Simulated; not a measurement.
# States layer by layer in 1T-IrSe₂ bilayer

The density of states of 1T-IrSe₂ bilayer, projected onto the atoms of each layer (PBE-D3(BJ), 24 × 24 k-points in the plane). Symbols along the top name the layers, the dashed line is the Fermi level. The brightest or darkest 1 % of values share one colour.

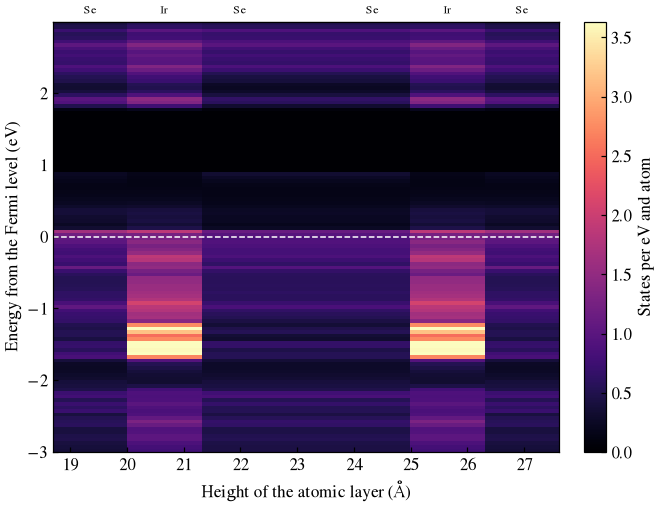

Within 1 eV of the Fermi level the Ir layers at 20.7 and 25.6 Å have the most states, 0.96 per eV and atom, and the Se layers at 22.0 and 24.3 Å the fewest, 0.50. Spin–orbit coupling is left out. Whether such a sheet can be made isn't tested here.

Unless a measurement is named, the values are calculated.

Cost of the run (SCF, bands and DOS, PBE-D3(BJ), IrSe2, 6 atoms, k-mesh 24×24×1, cutoff 420 eV): 2 min of wall time on 4 threads of Arm Neoverse V1, shared host.
